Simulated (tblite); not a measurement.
# Frequency calculation, with input and output: CH$_{5}$ClSi

The run: frequency calculation of CH$_{5}$ClSi ((chlorosilyl)methane). Method and program: GFN2-xTB harmonic vibrations, gas phase (tblite 0.8.0).

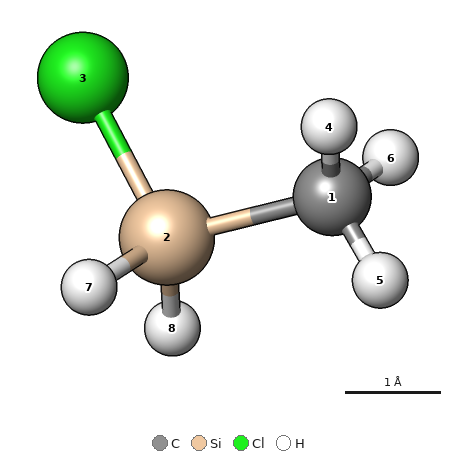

Figure 1. The structure (ball-and-stick view, seen at a tilt; atoms are numbered from 1 in the order of the input).

Summary

| quantity | value |
| --- | --- |
| outcome | converged |
| total energy | −299.6398 eV |
| zero-point energy | 33.8700 kcal/mol |
| hardware | 1 CPU thread, shared host |
| peak memory | 0.19 GiB |

The input
```
{"job": {"kind": "ir", "xc": "GFN2-xTB", "basis": "xTB"}, "charge": 0, "multiplicity": 1}
C      1.000810     0.167811     0.053356
Si    -0.835302    -0.277187    -0.100776
Cl    -1.940770     1.369733     0.284155
H      1.239076     0.531209     1.049788
H      1.628047    -0.696836    -0.140072
H      1.283544     0.944548    -0.652548
H     -1.201297    -1.301188     0.875796
H     -1.153742    -0.719226    -1.456949
```

The first line tells a small driver script what to run in tblite; the rest is the geometry in Å.

Run as:
```bash
OMP_NUM_THREADS=1 python <driver script> task.json out
```

The program's output
```
mode    cm-1     km/mol
  1     116.5      0.39
  2     172.1      3.81
  3     460.1     44.05
  4     488.6     47.98
  5     572.9      4.86
  6     681.5    235.15
  7     759.0    110.89
  8     784.4    188.97
  9     832.7     69.69
 10     835.2    282.27
 11    1375.4     17.91
 12    1478.4      0.07
 13    1480.9      1.47
 14    2256.8    330.65
 15    2280.3    134.32
 16    3032.0     20.88
 17    3035.3     21.02
 18    3050.6     16.67
ZPE 141.714  H(298)-E 157.996  G(298)-E 67.586 kJ/mol  S 303.24 J/(mol K)
```

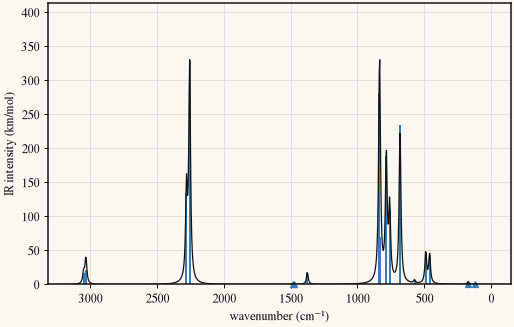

Figure 2. Harmonic infrared spectrum, unscaled: sticks (degenerate modes added up, dark ones marked on the axis) with a Lorentzian envelope of 16 cm⁻¹ full width, scaled to the tallest stick. 18 modes from 116 to 3051 cm⁻¹, none imaginary. The strongest line is at 2257 cm⁻¹ (331 km/mol).

The GFN2-xTB harmonic vibrations run behind this (8 atoms in its input) needed 0.3 s on one thread of Arm Neoverse N1. The machine was shared with other jobs.
